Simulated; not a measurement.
# Calculations on SiH$_{5}$Br

### Relaxation

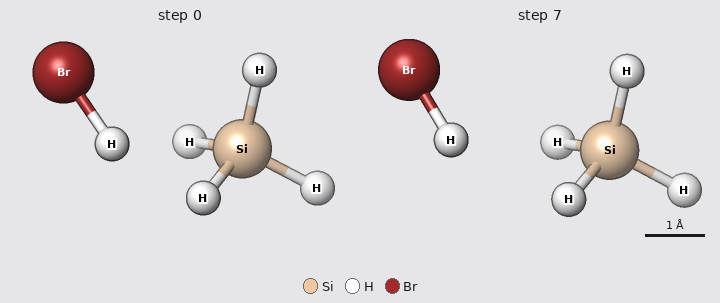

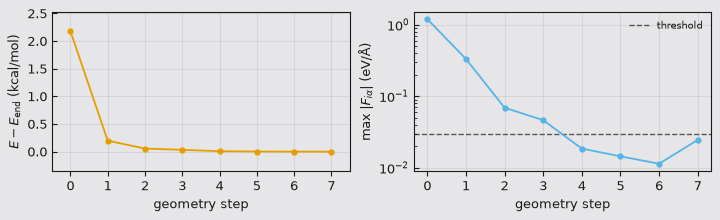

First and last geometry of a relaxation of SiH5Br, with the history of the run. Style: ball-and-stick. Shown at a tilt.

The run was meant to prepare an end point of a later path (reaction) calculation, from a guessed geometry; whether the relaxed structure still is that end point isn't judged here.

The calculation used RKS PBE-D4/def2-SVP.

Input file:
```yaml
crystal:
  periodic: [false, false, false]
  atoms:
    - { symbol: Si, position_ang: [0.220903, 0.0, -0.04704] }
    - { symbol: H, position_ang: [0.228067, 0.0, 1.432888] }
    - { symbol: H, position_ang: [1.649832, 0.0, -0.523072] }
    - { symbol: H, position_ang: [-0.475062, 1.238436, -0.530743] }
    - { symbol: H, position_ang: [-0.475062, -1.238436, -0.530743] }
    - { symbol: Br, position_ang: [-2.988626, 0.0, 1.392496] }
    - { symbol: H, position_ang: [-1.572553, 0.0, 1.900214] }
basis:
  gaussian: { orbitals: def2-SVP }
hamiltonian:
  xc: pbe
  dispersion: d4
relax:
  f_tol: 0.03
  max_steps: 50
```

Run as
```bash
dft run input.yaml --threads 1 --pin off --max-ram 2048MiB --backend cpu --events-out ev --progress --plain --runs-dir out
```

What do the curves and the structures tell?

It converged. H7 moves most after the best rigid fit: 0.41 Å. Largest moves by element: H 0.41 Å, Br 0.28 Å, Si 0.14 Å. Near-neighbour distances that change, for instance: Si1–Br6 3.518 → 3.934 Å, Br6–H7 1.504 → 1.438 Å, Si1–H2 1.480 → 1.507 Å. After 7 geometry steps the energy has fallen by 2.18 kcal/mol. The largest force component goes from 1.2 to 0.025 eV/Å. Cost: 16 s on 1 thread of Arm Neoverse V1, with other jobs on the host, peak memory 0.12 GiB.

| step | E − E(0), kcal/mol | largest force component, eV/Å |
| --- | --- | --- |
| 0 | 0.00 | 1.2001 |
| 1 | -1.98 | 0.3328 |
| 2 | -2.12 | 0.0692 |
| 3 | -2.15 | 0.0463 |
| 4 | -2.17 | 0.0185 |
| 5 | -2.18 | 0.0145 |
| 6 | -2.18 | 0.0114 |
| 7 | -2.18 | 0.0245 |

### Relaxation

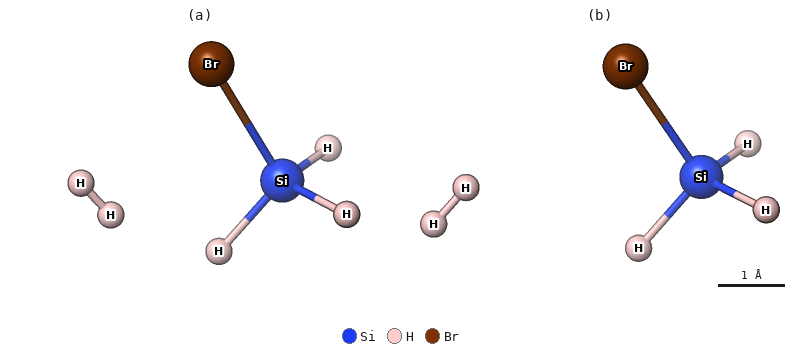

The structure of SiH5Br before (left) and after (right) a relaxation, at one scale.

A ball-and-stick model, seen at a tilt.

The run was meant to prepare an end point of a later path (reaction) calculation, from a guessed geometry; whether the relaxed structure still is that end point isn't judged here.

All numbers below come from an electronic-structure code, RKS PBE-D4/def2-SVP. Settings: no spin polarisation; force threshold 0.03 eV/Å; at most 50 steps.

**Summarise the run.**

The largest move after the best rigid fit is that of an H atom, 1.19 Å. By element the largest moves are H 1.19 Å, Si 0.30 Å, Br 0.22 Å. Among the contacts that change: H–H 0.723 → 0.770 Å, Br–Si 2.288 → 2.244 Å. Among the angles between lasting bonds that change: H–Si–Br 111.0° → 108.5°. After 10 accepted moves (12 points after the start) the energy has fallen by 0.286 eV. The largest force component goes from 1.4 to 0.0017 eV/Å. The line search rejected the trial steps at points 8, 10 of the run, counted from 0. The forces were under the threshold at step 9 (counted from 0), but the run went on from there.

### Path

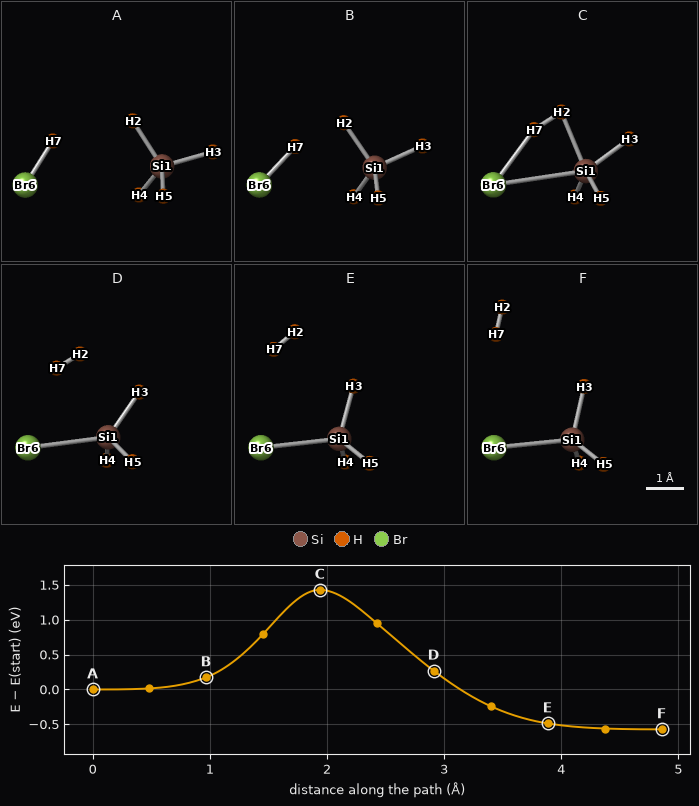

NEB run on SiH5Br, made up at the start of SiH$_{4}$ and HBr. Images are numbered from 0 (start) to 10 (end). Frames A to F are images 0, 2, 4, 6, 8, 10. The picture is a ball-and-stick view, seen at a tilt.

All numbers below come from an electronic-structure code, RKS PBE-D4/def2-SVP. Run with 9 movable images; climbing image; force threshold 0.05 eV/Å; iteration limit 60; starting path through a guess of the saddle point.

Q: Read off the barrier and say what moves.

A: Breaking: Br6–H7 (1.44 → 1.90 at the top → 3.11 Å), Si1–H2 (1.51 → 1.77 at the top → 4.16 Å). Forming: H2–H7 (2.35 → 0.92 at the top → 0.77 Å), Si1–Br6 (3.93 → 2.66 at the top → 2.24 Å). The highest point, image 4, lies 1.43 eV above the start and 2.00 eV above the end; the end is at −0.57 eV relative to the start. The band converged in 9 iterations. The largest component of the band force went from 6.7 to 0.012 eV/Å. The climbing image converged on the top of the path. Its vibrational analysis gives 2 imaginary modes over 30i cm⁻¹, so it isn't confirmed as a transition state.

Limits of the set-up: the start holds two separate molecules, 2.3 Å apart at their closest, whose relative position is a soft coordinate.
